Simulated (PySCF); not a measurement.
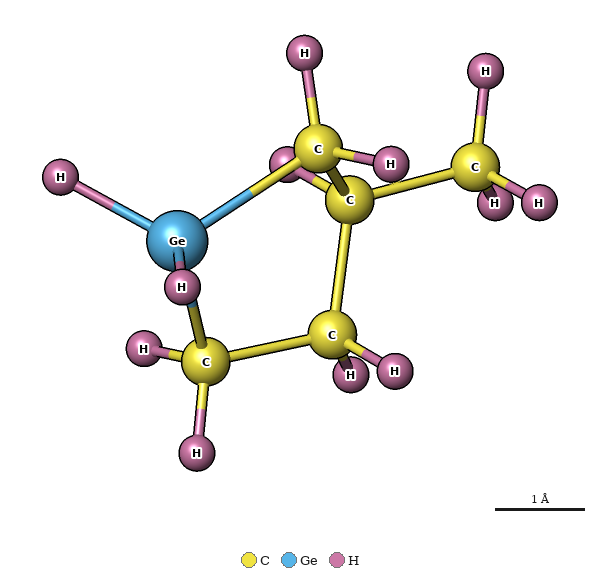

Figure 1. The structure (ball-and-stick view, seen at a tilt). Sticks mark near contacts.

**C$_{5}$H$_{12}$Ge: NMR shielding calculation**

C$_{5}$H$_{12}$Ge, computed with GIAO CAM-B3LYP/pcSseg-1 NMR shielding, non-relativistic, IEF-PCM chloroform (PySCF 2.14.0).

The geometry comes from this level: GFN2-xTB. Figures and captions count atoms from 1; the log counts them from 0 in places.

Input
```
{"job": {"kind": "nmr", "xc": "CAM-B3LYP", "basis": "pcSseg-1", "solvent": "chloroform", "pop": false}, "charge": 0, "multiplicity": 1}
C      2.196381    -0.170224    -0.087166
C      0.727491    -0.047085    -0.473216
C     -0.123669    -1.148214     0.165836
C     -1.584541    -0.952349    -0.237702
Ge    -1.812160     1.015322    -0.147877
C      0.144102     1.306794    -0.059089
H      2.600030    -1.128179    -0.409575
H      2.311986    -0.094722     0.992734
H      2.781017     0.621962    -0.550446
H      0.640644    -0.145098    -1.561991
H      0.238660    -2.134371    -0.132581
H     -0.031210    -1.072113     1.252370
H     -2.253567    -1.520060     0.406121
H     -1.740227    -1.301010    -1.259610
H     -2.497200     1.614889    -1.347886
H     -2.565995     1.516555     1.055913
H      0.442393     1.536281     0.965478
H      0.517106     2.107939    -0.694577
```

The first line tells a small driver script what to run in PySCF; the rest is the geometry in Å.

Launch command:
```bash
OMP_NUM_THREADS=1 python <driver script> task.json out
```

What the program printed
```
coarse grid: 62984 points
cycle   1  E = -2274.4520962698  dE =  1.132e-02  |g| = 8.996e-01  |ddm| = 3.699e+00
cycle   2  E = -2274.4530175186  dE = -9.212e-04  |g| = 8.383e-01  |ddm| = 8.010e-01
cycle   3  E = -2274.5206837998  dE = -6.767e-02  |g| = 6.608e-02  |ddm| = 4.593e-01
cycle   4  E = -2274.5211901087  dE = -5.063e-04  |g| = 1.330e-02  |ddm| = 4.568e-02
cycle   5  E = -2274.5212286438  dE = -3.854e-05  |g| = 4.317e-03  |ddm| = 1.271e-02
cycle   6  E = -2274.5212331045  dE = -4.461e-06  |g| = 6.350e-04  |ddm| = 4.385e-03
final grid: 133544 points
cycle   7  E = -2274.5212010944  dE = -3.921e-08  |g| = 6.295e-04  |ddm| = 1.497e-03
cycle   8  E = -2274.5212010891  dE =  5.261e-09  |g| = 6.544e-04  |ddm| = 9.516e-04
cycle   9  E = -2274.5212011761  dE = -8.696e-08  |g| = 2.075e-05  |ddm| = 4.795e-04
cycle  10  E = -2274.5212011762  dE = -1.014e-10  |g| = 8.019e-06  |ddm| = 2.546e-05
```

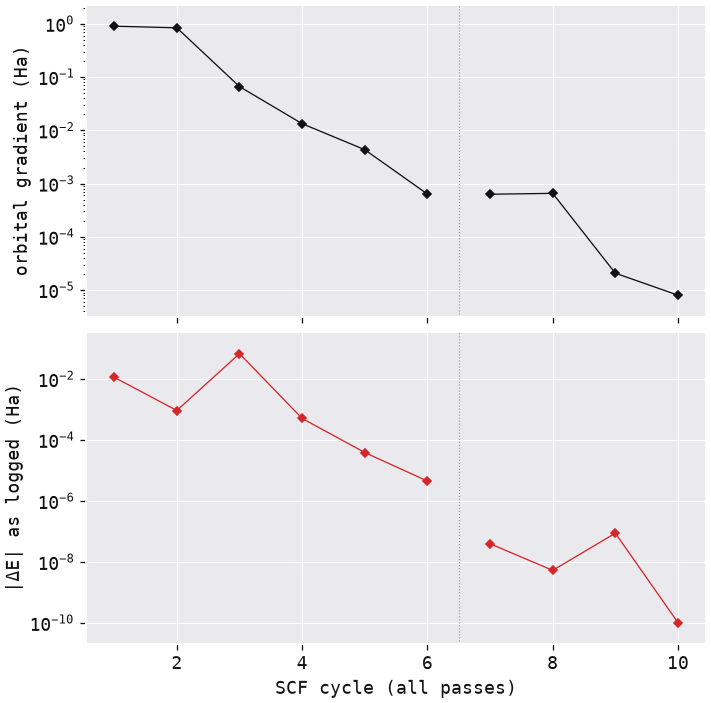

Figure 2. Convergence of the self-consistent field: orbital gradient and size of the energy change against the SCF cycle. The dotted line marks the change from a coarse to the final integration grid. The first 6 cycles use a coarse grid, the final grid takes over at cycle 7, and the field converges after 10 cycles in all.

```
converged SCF energy = -2274.5212011762

GIAO shielding tensors (ppm)
atom      isotropic    diamagn.    paramagn.     s11        s22        s33       span
  0 C      160.281     244.559     -84.279    143.507    150.233    187.102     43.595
  1 C      143.616     246.936    -103.320    126.349    143.974    160.524     34.176
  2 C      143.974     248.028    -104.054    119.925    146.038    165.959     46.034
  3 C      172.446     248.431     -75.985    153.666    169.351    194.322     40.656
  4 Ge    1439.032    2754.182   -1315.150   1296.301   1440.910   1579.886    283.585
  5 C      164.541     249.351     -84.810    145.061    155.173    193.390     48.329
  6 H       30.377      29.312       1.064     25.428     27.892     37.810     12.383
  7 H       31.040      30.179       0.861     27.476     29.052     36.592      9.116
  8 H       30.342      29.152       1.191     25.555     28.105     37.367     11.812
  9 H       30.425      33.084      -2.659     26.479     29.017     35.778      9.299
 10 H       29.815      31.494      -1.679     24.080     28.944     36.421     12.341
 11 H       30.968      32.607      -1.640     26.570     29.849     36.485      9.915
 12 H       30.510      29.495       1.015     25.110     27.515     38.903     13.793
 13 H       30.810      30.367       0.444     25.432     27.991     39.008     13.577
 14 H       27.760      29.328      -1.568     21.502     21.674     40.106     18.604
 15 H       27.775      29.267      -1.493     21.472     21.756     40.096     18.624
 16 H       31.343      31.710      -0.368     25.931     30.015     38.083     12.152
 17 H       30.528      30.907      -0.379     25.313     28.448     37.822     12.509
```

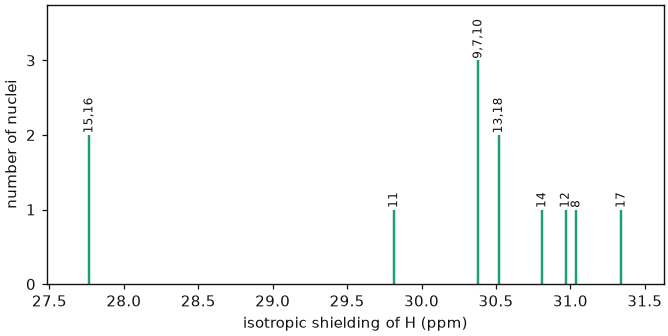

Figure 3. Isotropic shieldings of the hydrogen nuclei in this fixed geometry, labelled by atom number; shielding grows to the right, so chemical shift grows to the left. The least shielded is H15 (27.8 ppm), the most shielded H17 (31.3 ppm).

Results in brief

- outcome: converged
- total energy: −2274.521201 hartree
- HOMO: −9.04 eV
- LUMO: 2.21 eV
- dipole moment: 0.66 D
- isotropic shielding, C: 143.6 to 172.4 ppm
- isotropic shielding, Ge: 1439.0 ppm
- isotropic shielding, H: 27.8 to 31.3 ppm
- hardware: 1 CPU thread, shared host
- wall time: 22 s
- peak memory: 1 GiB

Notes

Spin–orbit coupling is left out, which matters for the heavy atoms.

Hardware: one thread of AMD EPYC 9R45. The machine was shared with other jobs.
